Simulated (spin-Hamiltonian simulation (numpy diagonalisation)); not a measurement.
# Trapped hydrogen: a simulated EPR spectrum

This powder spectrum is simulated, not measured: a spin Hamiltonian for a trapped hydrogen atom with chosen parameters was diagonalised for many field directions at 9.6 GHz.

| parameter | value |
| --- | --- |
| electron spin S | 1/2 |
| g along x, y, z | 2.0027, 2.0027, 2.0027 |
| A(¹H) along x, y, z (MHz) | 1320, 1320, 1320 |
| isotopes | natural |
| neighbouring atoms | 1 × C, 34.7 MHz (isotropic) and a dipolar part of 2.70 MHz to ¹³C |
| microwave frequency (GHz) | 9.6 |
| line width, peak to peak (mT) | 0.29 |

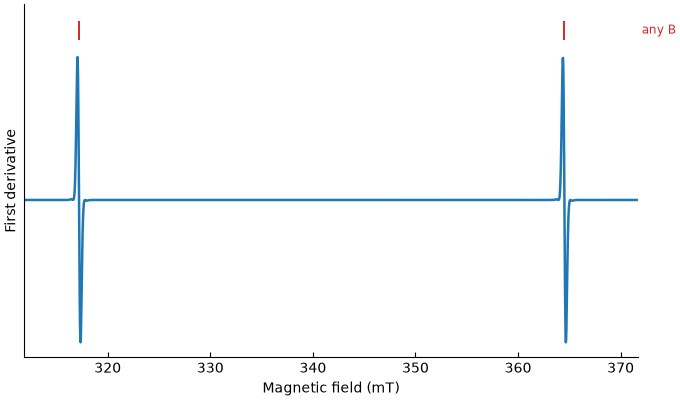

The marks above the curve show the computed positions, which hardly depend on the direction of the field, the nucleus included. There are two lines because the ¹H nucleus, with spin 1/2, has 2I + 1 = 2 orientations. The outermost centres lie at 317.2 and 364.5 mT, 47.32 mT a step, so A = g μ_B ΔB / h = 1326 MHz in size. The value put in is 1320 MHz; the formula is exact only for couplings that are small beside the microwave quantum. Only 1.1 % of C atoms are ¹³C, so the neighbouring C atom adds no more than weak satellites.
